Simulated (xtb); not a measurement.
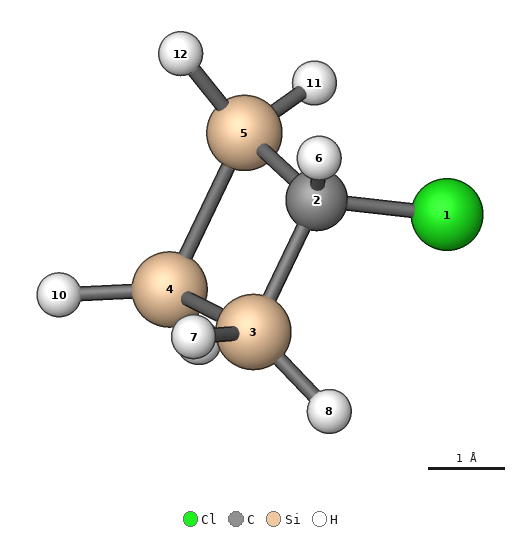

The structure (ball-and-stick view, seen at a tilt; atoms are numbered from 1 in the order of the input). Bond lengths as drawn: C–Cl 1.80 Å, C–H 1.09 Å, C–Si 1.95 Å, H–Si 1.46 to 1.47 Å and Si–Si 2.34 Å.

Frequency calculation of CH7ClSi3 (part 1 of 2)

System: CH7ClSi3, SMILES ClC1[SiH2][SiH2][SiH2]1.
Method: GFN2-xTB (xtb 6.7.1).

The geometry was optimised with GFN2-xTB.

## The input (start.xyz)
```
12

Cl    -2.43453800     0.11688400     0.97538700
C     -0.97239800    -0.72938700     0.34443300
Si     0.57772600    -0.22161000     1.41141400
Si     1.26666600     1.03416900    -0.44379100
Si    -0.55530200    -0.05598700    -1.43650400
H     -1.23254900    -1.78683300     0.38642900
H      1.34211200    -1.43363800     1.73511000
H      0.16413800     0.36525100     2.68510600
H      1.21362700     2.49808200    -0.33750300
H      2.60494900     0.77257900    -0.99142500
H     -1.70522200     0.63856300    -2.01359900
H     -0.26920000    -1.19808400    -2.31504700
```

## File input.inp
```
$chrg 0
$spin 0
$hess
   sccacc=3
$end
```

Hardware: 1 thread of Intel Xeon @ 2.50GHz (Skylake/Cascade Lake), 189 GiB of memory available, shared host.

Launched with:
```bash
xtb start.xyz --hess -I input.inp --gfn2 > run.log 2> xtb.err
```

## Log
```
* xtb version 6.7.1
   ID    Z sym.   atoms
    1   17 Cl     1
    2    6 C      2
    3   14 Si     3-5
    4    1 H      6-12

           -------------------------------------------------
          |                Calculation Setup                |
           -------------------------------------------------

          program call               : xtb start.xyz --hess -I input.inp --gfn2
          coordinate file            : start.xyz
          omp threads                :                     1

           -------------------------------------------------
          |                 G F N 2 - x T B                 |
           -------------------------------------------------

      * Hamiltonian:
        H0-scaling (s, p, d)           1.850000    2.230000    2.230000
        zeta-weighting                 0.500000
      * Dispersion:
        s8                             2.700000
        a1                             0.520000
        a2                             5.000000
        s9                             5.000000
      * Repulsion:
        kExp                           1.500000    1.000000
        rExp                           1.000000
      * Coulomb:
        alpha                          2.000000
        third order                    shell-resolved
        anisotropic                    true
        a3                             3.000000
        a5                             4.000000
        cn-shift                       1.200000
        cn-exp                         4.000000
        max-rad                        5.000000

          ...................................................
          :                      SETUP                      :
          :.................................................:
          :  # basis functions                  51          :
          :  # atomic orbitals                  47          :
          :  # shells                           21          :
          :  # electrons                        30          :
          :  max. iterations                   250          :
          :  Hamiltonian                  GFN2-xTB          :
          :  restarted?                      false          :
          :  GBSA solvation                  false          :
          :  PC potential                    false          :
          :  electronic temp.          300.0000000     K    :
          :  accuracy                    1.0000000          :
          :  -> integral cutoff          0.2500000E+02      :
          :  -> integral neglect         0.1000000E-07      :
          :  -> SCF convergence          0.1000000E-05 Eh   :
          :  -> wf. convergence          0.1000000E-03 e    :
          :  Broyden damping             0.4000000          :
          :  net charge                          0          :
          :  unpaired electrons                  0          :
          ...................................................

 iter      E             dE          RMSdq      gap      omega  full diag
   1    -15.3765203 -0.153765E+02  0.637E+00    3.62       0.0  T
   2    -15.4876322 -0.111112E+00  0.303E+00    3.36       1.0  T
   3    -15.4875238  0.108401E-03  0.218E+00    3.49       1.0  T
   4    -15.4880727 -0.548863E-03  0.919E-01    3.42       1.0  T
   5    -15.4908687 -0.279601E-02  0.411E-01    3.50       1.0  T
   6    -15.4909085 -0.397653E-04  0.245E-01    3.49       1.0  T
   7    -15.4909870 -0.784832E-04  0.937E-02    3.49       1.0  T
   8    -15.4909930 -0.606604E-05  0.333E-02    3.50       1.0  T
   9    -15.4909944 -0.136612E-05  0.201E-02    3.50       1.4  T
  10    -15.4909952 -0.829849E-06  0.929E-03    3.50       3.1  T
  11    -15.4909954 -0.215445E-06  0.579E-03    3.50       5.0  T
  12    -15.4909956 -0.118891E-06  0.270E-03    3.50      10.7  T
  13    -15.4909956 -0.215468E-07  0.789E-04    3.50      36.6  T
  14    -15.4909956 -0.126281E-08  0.500E-04    3.50      57.8  T

   *** convergence criteria satisfied after 14 iterations ***

         #    Occupation            Energy/Eh            Energy/eV
      -------------------------------------------------------------
         1        2.0000           -1.0360819             -28.1932
       ...           ...                  ...                  ...
         9        2.0000           -0.4358180             -11.8592
        10        2.0000           -0.4282170             -11.6524
        11        2.0000           -0.4266042             -11.6085
        12        2.0000           -0.4034726             -10.9790
        13        2.0000           -0.3737775             -10.1710
        14        2.0000           -0.3717207             -10.1150
        15        2.0000           -0.3527240              -9.5981 (HOMO)
        16                         -0.2242542              -6.1023 (LUMO)
        17                         -0.2217135              -6.0331
        18                         -0.2133966              -5.8068
        19                         -0.1823149              -4.9610
        20                         -0.1785810              -4.8594
       ...                                ...                  ...
        47                          1.0394038              28.2836
      -------------------------------------------------------------
                  HL-Gap            0.1284698 Eh            3.4958 eV
             Fermi-level           -0.2884891 Eh           -7.8502 eV

 SCC (total)                   0 d,  0 h,  0 min,  0.031 sec
 SCC setup                      ...        0 min,  0.000 sec (  0.556%)
 Dispersion                     ...        0 min,  0.000 sec (  0.449%)
 classical contributions        ...        0 min,  0.000 sec (  0.106%)
 integral evaluation            ...        0 min,  0.004 sec ( 14.503%)
 iterations                     ...        0 min,  0.016 sec ( 53.058%)
 molecular gradient             ...        0 min,  0.009 sec ( 30.415%)
 printout                       ...        0 min,  0.000 sec (  0.812%)

         :::::::::::::::::::::::::::::::::::::::::::::::::::::
         ::                     SUMMARY                     ::
         :::::::::::::::::::::::::::::::::::::::::::::::::::::
         :: total energy             -15.388923669183 Eh    ::
         :: gradient norm              0.000021966406 Eh/a0 ::
         :: HOMO-LUMO gap              3.495842032462 eV    ::
         ::.................................................::
         :: SCC energy               -15.490971174307 Eh    ::
         :: -> isotropic ES            0.032881350358 Eh    ::
         :: -> anisotropic ES         -0.003912616966 Eh    ::
         :: -> anisotropic XC          0.005542909596 Eh    ::
         :: -> dispersion             -0.010912093944 Eh    ::
         :: repulsion energy           0.102047505124 Eh    ::
         :: add. restraining           0.000000000000 Eh    ::
         :: total charge              -0.000000000000 e     ::
         :::::::::::::::::::::::::::::::::::::::::::::::::::::

           -------------------------------------------------
          |                Numerical Hessian                |
           -------------------------------------------------
step length          :   0.00500
SCC accuracy         :   3.00000
Hessian scale factor :   1.00000
frozen atoms in %    :   0.00000    0
RMS gradient         :   0.00002
estimated CPU  time      0.02 min

writing file <hessian>.

 projected vibrational frequencies (cm⁻¹)
eigval :       -0.00    -0.00     0.00     0.00     0.00     0.00
eigval :       28.61   184.36   185.13   295.51   309.08   326.44
eigval :      385.28   409.61   442.49   444.12   489.02   495.47
eigval :      509.63   577.55   626.30   691.62   694.61   756.90
eigval :      793.39   796.51   826.80  1036.22  1169.63  2173.21
eigval :     2185.56  2191.38  2205.05  2253.62  2258.17  2945.70
           -------------------------------------------------
          |                Property Printout                |
           -------------------------------------------------

    * Orbital Energies and Occupations

         #    Occupation            Energy/Eh            Energy/eV
      -------------------------------------------------------------
         1        2.0000           -1.0360815             -28.1932
       ...           ...                  ...                  ...
         3        2.0000           -0.6931544             -18.8617
         4        2.0000           -0.6392123             -17.3939
         5        2.0000           -0.5467239             -14.8771
         6        2.0000           -0.4794297             -13.0459
         7        2.0000           -0.4493311             -12.2269
         8        2.0000           -0.4371610             -11.8958
         9        2.0000           -0.4358169             -11.8592
        10        2.0000           -0.4282155             -11.6523
        11        2.0000           -0.4266029             -11.6085
        12        2.0000           -0.4034708             -10.9790
        13        2.0000           -0.3737750             -10.1709
        14        2.0000           -0.3717185             -10.1150
        15        2.0000           -0.3527221              -9.5981 (HOMO)
        16                         -0.2242521              -6.1022 (LUMO)
        17                         -0.2217116              -6.0331
        18                         -0.2133955              -5.8068
        19                         -0.1823128              -4.9610
        20                         -0.1785783              -4.8594
        21                         -0.1737098              -4.7269
        22                         -0.1578587              -4.2956
        23                         -0.1369792              -3.7274
        24                         -0.1220828              -3.3220
        25                         -0.1010610              -2.7500
        26                         -0.0913633              -2.4861
       ...                                ...                  ...
        47                          1.0394051              28.2837
      -------------------------------------------------------------
                  HL-Gap            0.1284700 Eh            3.4958 eV
             Fermi-level           -0.2884871 Eh           -7.8501 eV

     #   Z          covCN         q      C6AA      α(0)
     1  17 Cl       1.018    -0.277   107.999    15.899
     2   6 C        3.546    -0.163    24.866     7.298
     3  14 Si       3.824     0.372    99.991    19.129
     4  14 Si       3.702     0.286   102.603    19.399
     5  14 Si       3.824     0.372    99.991    19.129
     6   1 H        0.925     0.005     2.970     2.695
     7   1 H        0.917    -0.106     5.793     3.765
     8   1 H        0.919    -0.085     5.071     3.522
     9   1 H        0.917    -0.102     5.629     3.711
    10   1 H        0.917    -0.111     5.956     3.817
    11   1 H        0.919    -0.085     5.071     3.522
    12   1 H        0.917    -0.106     5.793     3.765

 Mol. C6AA /au·bohr⁶  :       3715.626764
 Mol. C8AA /au·bohr⁸  :     161043.334986
 Mol. α(0) /au        :        105.649816

Wiberg/Mayer (AO) data.
largest (>0.10) Wiberg bond orders for each atom
```
